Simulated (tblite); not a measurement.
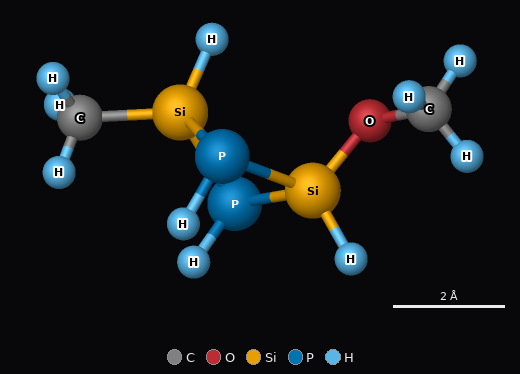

*The starting structure (ball-and-stick view, seen at a tilt).*

**Geometry relaxation, with input and output: C$_{2}$H$_{10}$OP$_{2}$Si$_{2}$**

- system: C$_{2}$H$_{10}$OP$_{2}$Si$_{2}$
- method: GFN2-xTB geometry optimisation, gas phase (tblite 0.8.0)

### Input
```
{"job": {"xc": "GFN2-xTB", "basis": "xTB", "kind": "relax"}, "charge": 0, "multiplicity": 1}
C     -3.301900     0.556800     0.062100
O     -2.053900     0.338700     0.661100
Si    -1.072100    -0.867600     0.080300
P      0.691700    -1.136500     1.332200
Si     1.366100     0.611900     0.195000
C      3.160000     0.585700    -0.135900
P      0.198100    -0.104900    -1.547700
H     -3.795400     1.385800     0.598400
H     -3.196000     0.852700    -0.985300
H     -3.958000    -0.325400     0.146100
H     -1.815600    -2.107400    -0.254100
H      1.313700    -2.134700     0.549800
H      0.844700     1.893300     0.735500
H      3.458500     1.355300    -0.858800
H      3.734400     0.780800     0.783200
H      3.496500    -0.375000    -0.522100
H      0.922300    -1.297400    -1.760400
```

The first line tells a small driver script what to run in tblite; the rest is the geometry in Å.

Hardware: 1 CPU thread, shared host.

Launched with:
```bash
OMP_NUM_THREADS=1 python <driver script> task.json out
```

### The program's output
```
step      E/eV     max force
  0    -597.29960    2.827
  1    -597.55563    1.592
  2    -597.66857    0.652
  3    -597.71935    0.618
  4    -597.74710    0.460
  5    -597.76672    0.475
  6    -597.78607    0.382
  7    -597.80409    0.561
  8    -597.82098    0.483
  9    -597.83430    0.258
 10    -597.84513    0.321
 11    -597.85643    0.272
 12    -597.86623    0.291
 13    -597.87452    0.261
 14    -597.88269    0.230
 15    -597.89187    0.290
 16    -597.90272    0.271
 17    -597.91288    0.250
 18    -597.91978    0.196
 19    -597.92459    0.181
 20    -597.92974    0.208
 21    -597.93561    0.198
 22    -597.94023    0.189
 23    -597.94287    0.115
 24    -597.94454    0.095
 25    -597.94591    0.093
 26    -597.94723    0.076
 27    -597.94836    0.081
 28    -597.94937    0.077
 29    -597.95055    0.094
 30    -597.95216    0.110
 31    -597.95402    0.102
 32    -597.95565    0.085
 33    -597.95680    0.084
 34    -597.95761    0.083
 35    -597.95847    0.076
 36    -597.95962    0.082
 37    -597.96098    0.080
 38    -597.96240    0.087
 39    -597.96369    0.084
 40    -597.96483    0.084
 41    -597.96583    0.086
 42    -597.96674    0.081
 43    -597.96764    0.086
 44    -597.96858    0.080
 45    -597.96954    0.065
 46    -597.97050    0.082
 47    -597.97140    0.075
 48    -597.97216    0.076
 49    -597.97276    0.057
 50    -597.97319    0.052
 51    -597.97358    0.054
 52    -597.97404    0.055
 53    -597.97462    0.066
 54    -597.97514    0.066
 55    -597.97568    0.063
 56    -597.97617    0.059
 57    -597.97673    0.062
 58    -597.97730    0.064
 59    -597.97769    0.054
 60    -597.97791    0.033
 61    -597.97812    0.032
 62    -597.97843    0.051
 63    -597.97892    0.074
 64    -597.97947    0.068
 65    -597.97984    0.039
 66    -597.98003    0.029
 67    -597.98020    0.037
 68    -597.98042    0.056
 69    -597.98071    0.059
 70    -597.98098    0.041
 71    -597.98120    0.036
 72    -597.98139    0.035
 73    -597.98160    0.040
 74    -597.98183    0.038
 75    -597.98208    0.035
 76    -597.98233    0.035
 77    -597.98255    0.036
 78    -597.98276    0.035
 79    -597.98299    0.035
 80    -597.98329    0.043
 81    -597.98369    0.059
 82    -597.98416    0.060
 83    -597.98456    0.041
 84    -597.98482    0.037
 85    -597.98499    0.034
 86    -597.98521    0.044
 87    -597.98551    0.057
 88    -597.98595    0.051
 89    -597.98642    0.049
 90    -597.98674    0.040
 91    -597.98699    0.044
 92    -597.98723    0.044
 93    -597.98745    0.033
 94    -597.98759    0.021
 95    -597.98767    0.021
 96    -597.98772    0.021
 97    -597.98781    0.025
 98    -597.98794    0.033
 99    -597.98810    0.031
100    -597.98827    0.031
101    -597.98842    0.035
102    -597.98859    0.039
103    -597.98875    0.035
104    -597.98891    0.027
105    -597.98904    0.025
106    -597.98919    0.038
107    -597.98939    0.049
108    -597.98965    0.052
109    -597.98991    0.040
110    -597.99016    0.034
111    -597.99043    0.049
112    -597.99076    0.072
113    -597.99110    0.070
114    -597.99140    0.047
115    -597.99164    0.040
116    -597.99191    0.041
117    -597.99212    0.037
118    -597.99224    0.024
119    -597.99230    0.018
120    -597.99238    0.028
121    -597.99246    0.032
122    -597.99255    0.024
123    -597.99264    0.021
124    -597.99272    0.021
125    -597.99279    0.027
126    -597.99285    0.022
127    -597.99288    0.012
128    -597.99290    0.010
129    -597.99292    0.011
130    -597.99294    0.014
131    -597.99297    0.013
132    -597.99300    0.009
133    -597.99301    0.007
134    -597.99303    0.007
135    -597.99304    0.008
136    -597.99304    0.006
137    -597.99305    0.006
138    -597.99306    0.006
139    -597.99307    0.006
140    -597.99308    0.008
141    -597.99309    0.009
142    -597.99311    0.014
143    -597.99313    0.016
144    -597.99315    0.013
145    -597.99317    0.010
146    -597.99319    0.009
147    -597.99320    0.009
148    -597.99321    0.009
149    -597.99322    0.007
150    -597.99322    0.006
151    -597.99323    0.006
152    -597.99323    0.006
153    -597.99323    0.007
154    -597.99324    0.008
155    -597.99325    0.009
156    -597.99325    0.006
157    -597.99326    0.004
158    -597.99326    0.004
159    -597.99327    0.006
160    -597.99327    0.009
161    -597.99328    0.009
162    -597.99329    0.009
163    -597.99330    0.009
164    -597.99332    0.011
165    -597.99333    0.012
166    -597.99335    0.010
167    -597.99336    0.009
168    -597.99337    0.006
169    -597.99337    0.008
170    -597.99338    0.008
171    -597.99339    0.009
172    -597.99340    0.007
173    -597.99340    0.005
174    -597.99341    0.004
175    -597.99341    0.005
176    -597.99341    0.005
177    -597.99341    0.003
178    -597.99341    0.003
```

### Trajectory as extended XYZ (Å, eV, eV/Å), 12 frames, from step=0 to step=178
```
17
Properties=species:S:1:pos:R:3:forces:R:3 step=0 energy=-597.29960
C    -3.3019    0.5568    0.0621   -0.4770   0.3970   0.3050
O    -2.0539    0.3387    0.6611    0.4880  -0.9950  -0.4340
Si   -1.0721   -0.8676    0.0803   -1.6390  -0.1440  -0.1000
P     0.6917   -1.1365    1.3322    0.6020  -1.2520   2.4620
Si    1.3661    0.6119    0.1950   -0.7840   0.8060   0.1400
C     3.1600    0.5857   -0.1359    2.2140   0.4110  -0.0970
P     0.1981   -0.1049   -1.5477   -0.1760   0.4180  -2.2790
H    -3.7954    1.3858    0.5984    0.2550  -0.2470  -0.0980
H    -3.1960    0.8527   -0.9853    0.0300  -0.1940   0.0550
H    -3.9580   -0.3254    0.1461    0.3620   0.1980  -0.1280
H    -1.8156   -2.1074   -0.2541    0.1280   0.2790   0.1190
H     1.3137   -2.1347    0.5498   -0.4160   0.5280   0.0670
H     0.8447    1.8933    0.7355    0.0770  -0.3400  -0.1200
H     3.4585    1.3553   -0.8588   -0.1190  -0.2670   0.2170
H     3.7344    0.7808    0.7832   -0.2290  -0.0860  -0.3750
H     3.4965   -0.3750   -0.5221   -0.0250   0.0620   0.0010
H     0.9223   -1.2974   -1.7604   -0.2910   0.4240   0.2670
17
Properties=species:S:1:pos:R:3:forces:R:3 step=16 energy=-597.90272
C    -3.2895    0.5432    0.0813    0.0500  -0.0620   0.0160
O    -2.0746    0.1469    0.6578   -0.0950  -0.0830  -0.0910
Si   -1.0906   -0.9656    0.0080   -0.2160  -0.0180  -0.0460
P     0.5437   -1.0345    1.5301    0.1140  -0.0700   0.1470
Si    1.3823    0.5673    0.1543   -0.0010   0.0940  -0.0320
C     3.2686    0.5787   -0.1537   -0.0820   0.0230   0.0260
P     0.0938    0.0253   -1.6591   -0.0230  -0.0350   0.0050
H    -3.6752    1.3835    0.6669    0.0220  -0.1460  -0.1590
H    -3.1422    0.8351   -0.9656   -0.0300   0.0360   0.1820
H    -3.9910   -0.2978    0.1123   -0.0110   0.1800   0.0030
H    -1.8021   -2.2247   -0.3063    0.1840   0.1990  -0.0050
H     1.1477   -2.0550    0.8163    0.0690  -0.0580   0.0910
H     0.8667    1.8548    0.6787    0.1490  -0.1200  -0.1050
H     3.5099    1.3644   -0.8658    0.0170  -0.0950   0.0850
H     3.7847    0.7899    0.7794   -0.0220  -0.0160  -0.1140
H     3.6459   -0.3658   -0.5452   -0.1080   0.1290   0.0600
H     0.8148   -1.1335   -1.9098   -0.0150   0.0430  -0.0630
17
Properties=species:S:1:pos:R:3:forces:R:3 step=32 energy=-597.95565
C    -3.3035    0.5269    0.0837   -0.0320   0.0160  -0.0090
O    -2.1653   -0.0104    0.6907   -0.0070  -0.0300  -0.0170
Si   -1.0737   -0.9925    0.0183   -0.0390  -0.0690   0.0240
P     0.5264   -0.9611    1.6001   -0.0570   0.0330  -0.0080
Si    1.3877    0.5484    0.1294    0.0110   0.0490   0.0350
C     3.2647    0.5516   -0.1638    0.0210   0.0120   0.0000
P     0.0257    0.1009   -1.6354   -0.0500   0.0190  -0.0280
H    -3.6299    1.3748    0.6834   -0.0220   0.0400   0.0170
H    -3.0951    0.8589   -0.9350    0.0840   0.0040  -0.0090
H    -4.0997   -0.2178    0.0487   -0.0130  -0.0570   0.0150
H    -1.6289   -2.2813   -0.4172    0.0430   0.0420   0.0290
H     1.1790   -2.0588    1.0673    0.0200  -0.0040  -0.0400
H     0.9634    1.8778    0.6037    0.0120  -0.0090   0.0130
H     3.5109    1.3372   -0.8687    0.0320  -0.0070  -0.0050
H     3.7663    0.7686    0.7722    0.0290  -0.0050  -0.0130
H     3.6576   -0.3831   -0.5490   -0.0680  -0.0220   0.0050
H     0.7075   -1.0281   -2.0489    0.0360  -0.0130  -0.0100
17
Properties=species:S:1:pos:R:3:forces:R:3 step=48 energy=-597.97216
C    -3.3076    0.4996    0.0654    0.0120   0.0010  -0.0070
O    -2.2453   -0.1323    0.7200    0.0010   0.0060  -0.0050
Si   -1.0646   -1.0084    0.0519   -0.0220  -0.0400   0.0420
P     0.5413   -0.8987    1.6249   -0.0270  -0.0180  -0.0690
Si    1.3691    0.6339    0.1498   -0.0160  -0.0220   0.0450
C     3.2377    0.5124   -0.1803    0.0070  -0.0120  -0.0070
P    -0.0316    0.1685   -1.5872    0.0090   0.0090  -0.0260
H    -3.6179    1.3475    0.6767   -0.0190  -0.0080  -0.0160
H    -2.9977    0.8521   -0.9209    0.0000   0.0120  -0.0110
H    -4.1462   -0.1909   -0.0519    0.0450  -0.0150   0.0150
H    -1.5055   -2.3300   -0.4119    0.0090   0.0310   0.0250
H     1.2251   -1.9648    1.0602    0.0120   0.0230   0.0370
H     0.9959    1.9706    0.6409    0.0090  -0.0020  -0.0080
H     3.5469    1.2537   -0.9079   -0.0200   0.0080  -0.0060
H     3.7845    0.6934    0.7383   -0.0070   0.0010  -0.0010
H     3.5226   -0.4656   -0.5531    0.0080  -0.0280  -0.0140
H     0.6863   -0.9289   -2.0354   -0.0020   0.0550   0.0070
17
Properties=species:S:1:pos:R:3:forces:R:3 step=64 energy=-597.97947
C    -3.2931    0.4794    0.0415   -0.0020  -0.0110   0.0100
O    -2.2447   -0.1401    0.7293    0.0080   0.0010  -0.0040
Si   -1.0541   -1.0142    0.0743    0.0200   0.0480  -0.0360
P     0.5336   -0.8738    1.6566   -0.0060   0.0360   0.0010
Si    1.3566    0.6632    0.1864   -0.0430  -0.0520  -0.0110
C     3.2066    0.4694   -0.2003    0.0140   0.0090  -0.0010
P    -0.0653    0.2350   -1.5454   -0.0020  -0.0010   0.0340
H    -3.6483    1.3121    0.6488   -0.0150  -0.0190   0.0060
H    -2.9535    0.8558   -0.9269    0.0050  -0.0200  -0.0010
H    -4.1055   -0.2331   -0.1156    0.0000   0.0120  -0.0130
H    -1.4711   -2.3436   -0.3824   -0.0010   0.0150  -0.0010
H     1.2591   -1.9225    1.1176   -0.0030  -0.0170   0.0040
H     1.0407    2.0118    0.6779   -0.0050   0.0120   0.0170
H     3.5129    1.1970   -0.9421    0.0110   0.0080  -0.0300
H     3.7874    0.6407    0.6981    0.0220  -0.0060   0.0170
H     3.4460   -0.5207   -0.5744    0.0040  -0.0090  -0.0090
H     0.6856   -0.8045   -2.0641   -0.0100  -0.0060   0.0150
17
Properties=species:S:1:pos:R:3:forces:R:3 step=80 energy=-597.98329
C    -3.3042    0.4547    0.0266   -0.0140  -0.0030  -0.0050
O    -2.2548   -0.1287    0.7434    0.0060   0.0170  -0.0240
Si   -1.0439   -0.9733    0.0871   -0.0050  -0.0150   0.0300
P     0.5292   -0.8423    1.6847   -0.0370   0.0170   0.0140
Si    1.3750    0.6731    0.2106    0.0060  -0.0060  -0.0250
C     3.2122    0.4461   -0.2265   -0.0100  -0.0030   0.0080
P    -0.0646    0.2915   -1.5171    0.0150   0.0050   0.0270
H    -3.7182    1.2641    0.6273   -0.0100  -0.0190   0.0190
H    -2.9451    0.8558   -0.9250   -0.0070  -0.0120   0.0010
H    -4.0771   -0.2907   -0.1700   -0.0130   0.0150  -0.0090
H    -1.4425   -2.3013   -0.3895    0.0030  -0.0010   0.0010
H     1.2382   -1.9198    1.1846    0.0110  -0.0010  -0.0260
H     1.0750    2.0172    0.7284    0.0250  -0.0040  -0.0080
H     3.5090    1.1640   -0.9836    0.0060  -0.0190   0.0200
H     3.8223    0.6073    0.6554    0.0080  -0.0020  -0.0280
H     3.4172   -0.5520   -0.6037    0.0090   0.0290   0.0060
H     0.6652   -0.7536   -2.0532    0.0060   0.0030  -0.0010
17
Properties=species:S:1:pos:R:3:forces:R:3 step=97 energy=-597.98781
C    -3.3601    0.4102   -0.0002   -0.0080  -0.0030  -0.0010
O    -2.3072   -0.1332    0.7427    0.0050   0.0100  -0.0050
Si   -1.0443   -0.9205    0.1148    0.0160   0.0130   0.0140
P     0.5124   -0.7819    1.7302    0.0040   0.0020  -0.0050
Si    1.4251    0.6923    0.2527    0.0070  -0.0150  -0.0150
C     3.2345    0.3989   -0.2589    0.0040  -0.0090  -0.0010
P    -0.0545    0.3804   -1.4526    0.0020  -0.0070  -0.0220
H    -3.8576    1.1589    0.6153   -0.0020  -0.0020   0.0090
H    -2.9838    0.8768   -0.9144   -0.0080  -0.0010   0.0030
H    -4.0718   -0.3726   -0.2699    0.0010  -0.0050   0.0010
H    -1.3845   -2.2578   -0.3796   -0.0020  -0.0150  -0.0070
H     1.2062   -1.8798    1.2516   -0.0020   0.0050   0.0010
H     1.2237    2.0513    0.7759   -0.0050   0.0070   0.0010
H     3.5115    1.1037   -1.0355    0.0160  -0.0050   0.0090
H     3.8978    0.5474    0.5857   -0.0140   0.0030   0.0020
H     3.3957   -0.6044   -0.6424   -0.0080  -0.0020   0.0080
H     0.6500   -0.6581   -2.0361   -0.0080   0.0220   0.0070
17
Properties=species:S:1:pos:R:3:forces:R:3 step=113 energy=-597.99110
C    -3.4134    0.3635    0.0028    0.0070   0.0090  -0.0090
O    -2.3206   -0.1094    0.7352    0.0050  -0.0030   0.0280
Si   -1.0309   -0.8541    0.1114   -0.0170  -0.0260  -0.0080
P     0.5122   -0.7042    1.7355    0.0230  -0.0170  -0.0100
Si    1.4595    0.7228    0.2379    0.0360   0.0600   0.0080
C     3.2572    0.3424   -0.2625   -0.0080  -0.0070   0.0170
P    -0.0512    0.4653   -1.4478    0.0020   0.0090  -0.0120
H    -3.9816    1.0415    0.6387    0.0090  -0.0070   0.0170
H    -3.0715    0.8962   -0.8874   -0.0090   0.0040  -0.0280
H    -4.0504   -0.4679   -0.3048    0.0050  -0.0090   0.0010
H    -1.3275   -2.2049   -0.3781   -0.0050   0.0040  -0.0190
H     1.1933   -1.8236    1.2880   -0.0150   0.0190   0.0110
H     1.3146    2.0894    0.7658    0.0050  -0.0170  -0.0250
H     3.5871    1.0166   -1.0459   -0.0350  -0.0160   0.0080
H     3.9142    0.4737    0.5897    0.0020  -0.0080   0.0120
H     3.3688   -0.6769   -0.6207    0.0110   0.0070  -0.0080
H     0.6333   -0.5585   -2.0783   -0.0150  -0.0010   0.0150
17
Properties=species:S:1:pos:R:3:forces:R:3 step=129 energy=-597.99292
C    -3.4349    0.3319    0.0080   -0.0040   0.0020  -0.0010
O    -2.3233   -0.1020    0.7360   -0.0020   0.0000   0.0000
Si   -1.0230   -0.8204    0.1039   -0.0050   0.0020  -0.0060
P     0.5090   -0.6540    1.7361   -0.0010  -0.0020   0.0010
Si    1.4786    0.7517    0.2316    0.0040   0.0100  -0.0030
C     3.2638    0.3042   -0.2548   -0.0010  -0.0040   0.0000
P    -0.0506    0.5210   -1.4422    0.0010  -0.0080   0.0010
H    -4.0352    0.9682    0.6574    0.0010   0.0000  -0.0010
H    -3.1195    0.8968   -0.8729    0.0010  -0.0040   0.0030
H    -4.0297   -0.5239   -0.3171   -0.0030  -0.0010   0.0040
H    -1.3030   -2.1657   -0.4117    0.0030   0.0050  -0.0010
H     1.1899   -1.7814    1.3127    0.0030   0.0060   0.0020
H     1.3750    2.1298    0.7349    0.0030  -0.0100   0.0020
H     3.6162    0.9593   -1.0440   -0.0060  -0.0010   0.0010
H     3.9222    0.4208    0.5987   -0.0040   0.0010   0.0040
H     3.3446   -0.7210   -0.6042   -0.0010  -0.0010  -0.0050
H     0.6128   -0.5030   -2.0928    0.0080   0.0030   0.0000
17
Properties=species:S:1:pos:R:3:forces:R:3 step=145 energy=-597.99317
C    -3.4452    0.3173    0.0064    0.0040  -0.0010   0.0020
O    -2.3269   -0.1046    0.7312   -0.0030  -0.0010   0.0050
Si   -1.0172   -0.8065    0.1009   -0.0040  -0.0010  -0.0080
P     0.5028   -0.6297    1.7429    0.0070  -0.0060  -0.0020
Si    1.4856    0.7643    0.2362    0.0000  -0.0020   0.0040
C     3.2600    0.2864   -0.2593    0.0010  -0.0010   0.0030
P    -0.0456    0.5466   -1.4359   -0.0090   0.0030   0.0010
H    -4.0516    0.9441    0.6592    0.0000   0.0060  -0.0050
H    -3.1372    0.8878   -0.8733   -0.0060   0.0000  -0.0010
H    -4.0307   -0.5446   -0.3195    0.0010  -0.0020   0.0020
H    -1.2827   -2.1516   -0.4226    0.0050   0.0010  -0.0010
H     1.1901   -1.7595    1.3363   -0.0040   0.0070   0.0030
H     1.4068    2.1425    0.7416    0.0000  -0.0010   0.0000
H     3.6177    0.9365   -1.0502    0.0040  -0.0010   0.0030
H     3.9237    0.3914    0.5915    0.0060   0.0050   0.0000
H     3.3225   -0.7398   -0.6097   -0.0040  -0.0010  -0.0050
H     0.6211   -0.4686   -2.0963    0.0020  -0.0040   0.0000
17
Properties=species:S:1:pos:R:3:forces:R:3 step=161 energy=-597.99328
C    -3.4472    0.3163    0.0080    0.0000   0.0000  -0.0010
O    -2.3263   -0.1051    0.7292   -0.0050  -0.0010  -0.0040
Si   -1.0165   -0.8050    0.0969   -0.0020  -0.0030   0.0070
P     0.5016   -0.6289    1.7417   -0.0010  -0.0070  -0.0050
Si    1.4860    0.7653    0.2367    0.0010  -0.0050  -0.0010
C     3.2605    0.2867   -0.2582    0.0010   0.0010   0.0010
P    -0.0429    0.5475   -1.4381   -0.0030   0.0030   0.0010
H    -4.0444    0.9556    0.6574    0.0030   0.0020  -0.0030
H    -3.1431    0.8741   -0.8811   -0.0020  -0.0010   0.0010
H    -4.0416   -0.5454   -0.3025    0.0050  -0.0020   0.0030
H    -1.2761   -2.1503   -0.4296   -0.0020   0.0030   0.0030
H     1.1882   -1.7592    1.3362    0.0000   0.0050   0.0020
H     1.4060    2.1426    0.7434    0.0010   0.0050   0.0010
H     3.6210    0.9400   -1.0452    0.0000  -0.0020  -0.0010
H     3.9243    0.3864    0.5933    0.0000  -0.0030   0.0010
H     3.3195   -0.7378   -0.6144    0.0030   0.0030  -0.0010
H     0.6240   -0.4707   -2.0943    0.0010   0.0010  -0.0020
17
Properties=species:S:1:pos:R:3:forces:R:3 step=178 energy=-597.99341
C    -3.4517    0.3094    0.0062    0.0000  -0.0010   0.0000
O    -2.3282   -0.1010    0.7293    0.0020   0.0020   0.0000
Si   -1.0164   -0.7986    0.0984   -0.0010  -0.0010   0.0010
P     0.5025   -0.6254    1.7422   -0.0010  -0.0020   0.0000
Si    1.4905    0.7675    0.2384    0.0010  -0.0010   0.0010
C     3.2631    0.2828   -0.2582    0.0000   0.0000  -0.0010
P    -0.0439    0.5595   -1.4328   -0.0010   0.0020  -0.0020
H    -4.0419    0.9662    0.6443    0.0010   0.0010   0.0000
H    -3.1519    0.8452   -0.8978    0.0000  -0.0010   0.0020
H    -4.0512   -0.5572   -0.2794    0.0000  -0.0010  -0.0020
H    -1.2761   -2.1429   -0.4303    0.0020   0.0000   0.0010
H     1.1876   -1.7563    1.3365   -0.0010   0.0000   0.0010
H     1.4177    2.1445    0.7478    0.0010   0.0010   0.0000
H     3.6289    0.9413   -1.0383    0.0000   0.0000   0.0000
H     3.9262    0.3701    0.5954   -0.0020  -0.0010   0.0000
H     3.3174   -0.7385   -0.6243    0.0000   0.0010   0.0000
H     0.6205   -0.4545   -2.0980   -0.0010  -0.0010   0.0000
```

### Summary

| quantity | value |
| --- | --- |
| outcome | converged |
| total energy | −597.9934 eV |
| wall time | 1.4 s |
| peak memory | 0.18 GiB |

Hardware: one thread of Arm Neoverse V2. The machine was shared with other jobs.
